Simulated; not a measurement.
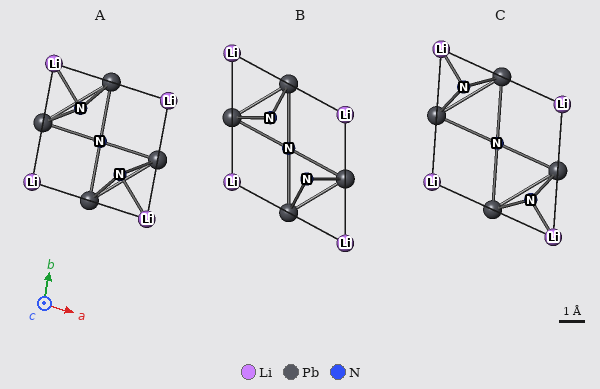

3 geometries from one relaxation of solid LiPb2N3 (built on the LaAl2Cu3-65 type type), in shuffled order. Style: ball-and-stick. Shown: the cell of the calculation, along the c axis.

Computed with an electronic-structure code, DFT, PBEsol, plane waves, PAW. Set-up: plane-wave cutoff 420 eV; k-point mesh 4 × 4 × 6; occupations fermi dirac; smearing width 0.03 eV; no spin polarisation; cell and atoms relaxed; force threshold 0.01 eV/Å; at most 120 steps.

### Order the frames from highest to lowest energy.

B, A, C. They are steps 0, 5, 18, at +670 meV per atom, +182 meV per atom relative to the last. The largest moves relative to the cell, 1.25 Å, are those of N atoms. Pb and Li stay in place. The volume changes by −9.9 %, with a = b 5.314 → 5.495 Å (+3.4 %), c 4.219 → 3.340 Å (−20.8 %), γ 118.5° → 110.6°. Among the contacts that change: Li–N 3.095 → 1.813 Å, Pb–Pb 2.719 → 3.129 Å, N–Pb 2.638 → 2.331 Å, N–Pb 2.657 → 2.748 Å. New bonds form, among them: Li–N (3.09 → 1.81 Å). Among the angles between lasting bonds that change: Pb–N–Pb 62.0° → 84.3°, N–Pb–N 106.2° → 91.5°, N–Pb–N 73.8° → 88.5°. The space group stays Cmmm (No. 65). After 15 accepted moves (18 points after the start) the energy has fallen by 670 meV per atom. The largest force component goes from 0.062 to 0.0026 eV/Å. The pressure goes from −3.68 to 0.01 GPa. The line search rejected the trial step at point 11 of the run. The SCF was repeated twice at an unchanged geometry on a basis and grid sized afresh for the cell, which shifted the energy by 6.9 meV per atom at most.

Timing: the PBEsol relaxation behind this (6 atoms in its input) took 38 s (wall time) on 2 threads of Arm Neoverse V2, with a peak memory of 0.41 GiB. The command was `dft run input.yaml --threads 2 --pin off --max-ram 2211MiB --backend cpu --events-out ev --progress --plain --runs-dir out`. The host was shared with other jobs. The program was a development build.
